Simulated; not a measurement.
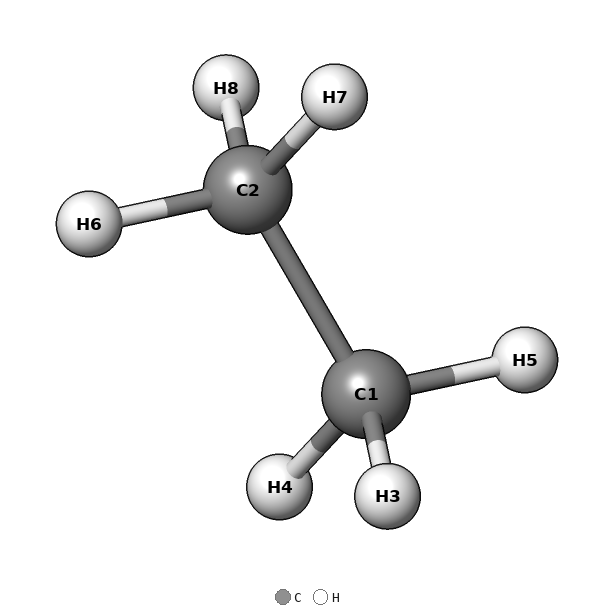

Harmonic vibrations computed with RKS PBE0-D4/def2-TZVP at a stationary point of the same level.

**Minimum or transition state?**

A minimum: no imaginary frequency, and the lowest mode lies at 309 cm⁻¹.

**How many vibrational modes are there, and where do they lie?**

18 modes: 309, 822, 822, 1026, 1217, 1217, 1399, 1417, 1495, 1495, 1497, 1497, 3049, 3050, 3105, 3105, 3131, 3131 cm⁻¹.

Cost: a run of the PBE0-D4/def2-TZVP vibrational analysis behind this (8 atoms in its input) took 19 s of wall time on 4 threads of Arm Neoverse V1. The host was shared, and the program was a development build.
